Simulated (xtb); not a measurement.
# GFN2-xTB run of CH5BN2P− (SMILES N#C[BH-](N)P)

Aim: a structure relaxation of CH5BN2P−. 

The calculation is run with xtb 6.7.1.

## Step 1: The molecule

CH5BN2P−: 10 atoms, total charge -1, spin state singlet. As SMILES, `N#C[BH-](N)P`. All atoms were displaced at random from a relaxed shape. The run starts from this shape.

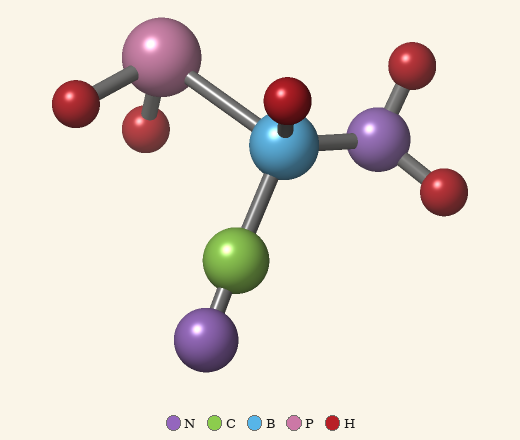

Viewed from a chosen angle; nitrogen purple, carbon green, boron blue, phosphorus pink, hydrogen red.

## Step 2: A geometry optimisation at GFN2-xTB

xcontrol reads:

```
$opt
   engine=rf
$end
```

start.xyz reads:

```xyz
10

N     -2.31508    -0.83003    -0.59984
C     -1.32045    -0.57373    -0.26352
B      0.11723    -0.30408     0.31903
N      1.21169    -0.77702    -0.53822
P      0.26503     1.81218     0.37336
H      0.10759    -0.62378     1.59026
H      2.09867    -0.70822    -0.04600
H      1.19893    -1.79882    -0.87116
H     -1.10337     1.99453     0.88302
H     -0.12588     2.01150    -0.92373
```

The run is started by

```bash
$ xtb -c -1 --input xcontrol -o normal -P 1 -- start.xyz > out.txt
```

Standard output:

```text
* xtb version 6.7.1
[...]
          :  # basis functions                  31          :
[...]
          :  # electrons                        28          :
[...]
          :  Hamiltonian                  GFN2-xTB          :
[...]
          :  net charge                         -1          :
          :  unpaired electrons                  0          :
[...]
   *** convergence criteria satisfied after 13 iterations ***
[...]
   *** GEOMETRY OPTIMIZATION CONVERGED AFTER 11 ITERATIONS ***
[...]
   *** convergence criteria satisfied after 3 iterations ***
[...]
         ::                     SUMMARY                     ::
         :::::::::::::::::::::::::::::::::::::::::::::::::::::
         :: total energy             -14.465846450152 Eh    ::
         :: gradient norm              0.000804600608 Eh/a0 ::
         :: HOMO-LUMO gap              4.047683672415 eV    ::
         ::.................................................::
         :: SCC energy               -14.648732256106 Eh    ::
         :: -> isotropic ES            0.156151681184 Eh    ::
         :: -> anisotropic ES          0.005858775141 Eh    ::
         :: -> anisotropic XC          0.019828220079 Eh    ::
         :: -> dispersion             -0.007522030980 Eh    ::
         :: repulsion energy           0.182885805955 Eh    ::
         :: add. restraining           0.000000000000 Eh    ::
         :: total charge              -1.000000000000 e     ::
         :::::::::::::::::::::::::::::::::::::::::::::::::::::
[...]
        14        2.0000           -0.1718171              -4.6754 (HOMO)
        15                         -0.0230674              -0.6277 (LUMO)
[...]
     #   Z          covCN         q      C6AA      α(0)
     1   7 N        0.911    -0.369    29.526     7.859
     2   6 C        1.848     0.018    30.687     8.949
     3   5 B        3.582     0.274    17.623     6.905
     4   7 N        2.570    -0.445    31.690     8.360
     5  15 P        2.944    -0.450   182.020    24.239
     6   1 H        0.911    -0.220    12.462     5.522
     7   1 H        0.860     0.087     1.921     2.171
     8   1 H        0.860     0.083     1.964     2.195
     9   1 H        0.977     0.004     2.979     2.697
    10   1 H        0.977     0.019     2.738     2.586
[...]
molecular dipole:
                 x           y           z       tot (Debye)
 q only:        0.844      -0.454      -0.042
   full:        1.070      -0.825       0.128       3.451
molecular quadrupole (traceless):
[...]
          | TOTAL ENERGY              -14.465846450152 Eh   |
          | GRADIENT NORM               0.000804600608 Eh/α |
          | HOMO-LUMO GAP               4.047683672415 eV   |
           -------------------------------------------------
[...]
```

Standard error:

```text
normal termination of xtb
```

It also wrote xtbopt.xyz:

```text
10
 energy: -14.465846450152 gnorm: 0.000804600608 xtb: 6.7.1
N           -2.33741145226406       -0.84245901499317       -0.65721379868245
C           -1.28517958372454       -0.59293905357295       -0.25057309606953
B            0.10285612508124       -0.25742187906308        0.35659113383674
N            1.24282423889684       -0.77125621331540       -0.53811226931868
P            0.23829945929117        1.76214972720892        0.39518601790817
H            0.13871684416245       -0.63220480703207        1.52356054713747
H            2.13254475635678       -0.71672152419315       -0.05458599133578
H            1.10692913996560       -1.74221128706601       -0.79923048707913
H           -1.04718424590682        2.00519592670877        0.85868189080500
H           -0.15803528185866        1.99039812531813       -0.91110394720179
```

Run time: 0.12 s. Hardware: 1 thread of Intel Xeon at 2.70GHz, shared host.

The path in brief:

```
step  energy from the first frame kept (eV)
   0                                 0.0000
   1                                -0.5742
   2                                -0.6508
   3                                -0.6571
   4                                -0.6682
   5                                -0.6718
   6                                -0.6736
   7                                -0.6740
   8                                -0.6741
   9                                -0.6743
  10                                -0.6743
```

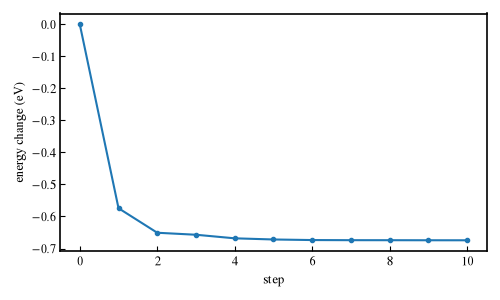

Energy along the run.

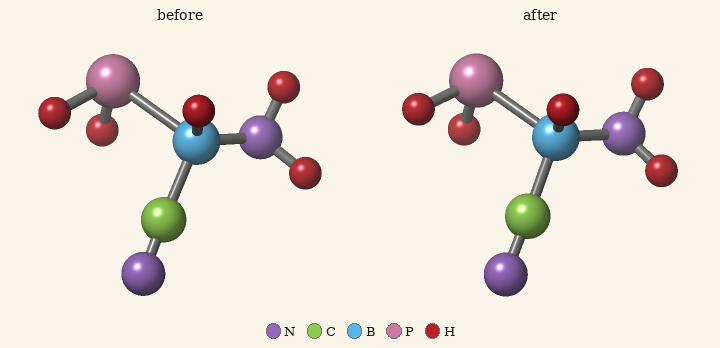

Before and after, at one scale.

After the run. Bond lengths: N1–C2 1.155 Å, C2–B3 1.552 Å, B3–N4 1.538 Å, B3–P5 2.024 Å, B3–H6 1.226 Å, N4–H7 1.014 Å, N4–H8 1.015 Å, P5–H9 1.388 Å, P5–H10 1.384 Å. Some angles: N1–C2–B3 177.6°, C2–B3–N4 111.3°, C2–B3–P5 106.4°, N4–B3–P5 107.1°, C2–B3–H6 109.4°, N4–B3–H6 115.5°, P5–B3–H6 106.5°, B3–N4–H7 110.8°, B3–N4–H8 111.7°, B3–P5–H9 96.8°.

## Step 3: What came out

At GFN2-xTB:

| quantity | value |
| --- | --- |
| total energy at the end | -14.46585 Eh |
| HOMO energy | -4.68 eV |
| LUMO energy | -0.63 eV |
| HOMO–LUMO gap | 4.05 eV |
| dispersion energy | -19.75 kJ/mol |
| mean polarisability (D4 model) | 71.5 bohr³ |

**Reading.** At the final geometry: Bond lengths: N1–C2 1.155 Å, C2–B3 1.552 Å, B3–N4 1.538 Å, B3–P5 2.024 Å, B3–H6 1.226 Å, N4–H7 1.014 Å, N4–H8 1.015 Å, P5–H9 1.388 Å, P5–H10 1.384 Å. Some angles: N1–C2–B3 177.6°, C2–B3–N4 111.3°, C2–B3–P5 106.4°, N4–B3–P5 107.1°, C2–B3–H6 109.4°, N4–B3–H6 115.5°, P5–B3–H6 106.5°, B3–N4–H7 110.8°, B3–N4–H8 111.7°, B3–P5–H9 96.8°. The optimisation took 11 steps and changed the energy by -0.674 eV.
